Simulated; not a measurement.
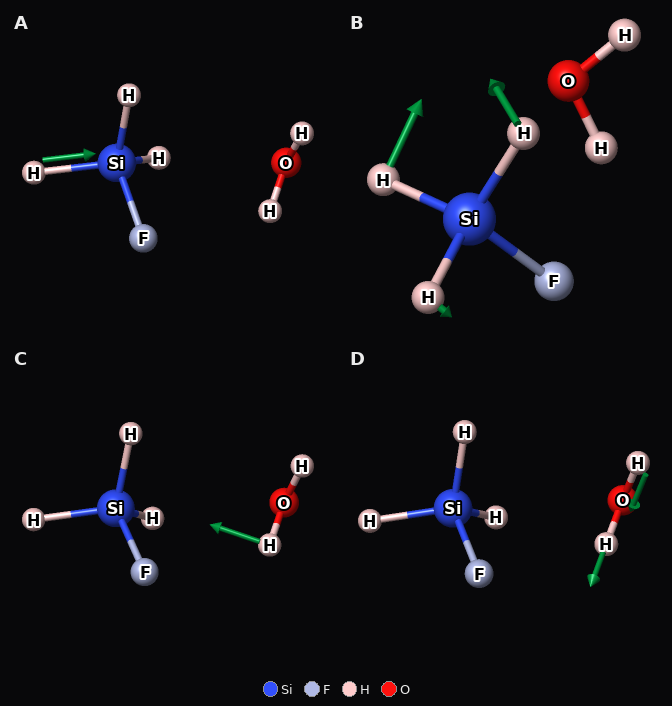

4 normal modes of one molecule or complex, as arrows. Harmonic vibrations computed with RKS PBE0-D4/def2-TZVP at a stationary point of the same level.

> Match the panels to the wavenumbers 324 cm⁻¹, 943 cm⁻¹, 2235 cm⁻¹, 3945 cm⁻¹.

A: 2235 cm⁻¹, Si–H stretching
B: 943 cm⁻¹, H–Si–H bending
C: 324 cm⁻¹
D: 3945 cm⁻¹, out-of-phase stretching of 2 O–H bonds

Time and hardware: the PBE0-D4/def2-TZVP vibrational analysis behind this (8 atoms in its input) needed 49 s of wall time on 2 threads (processor not recorded). The program was a development build.
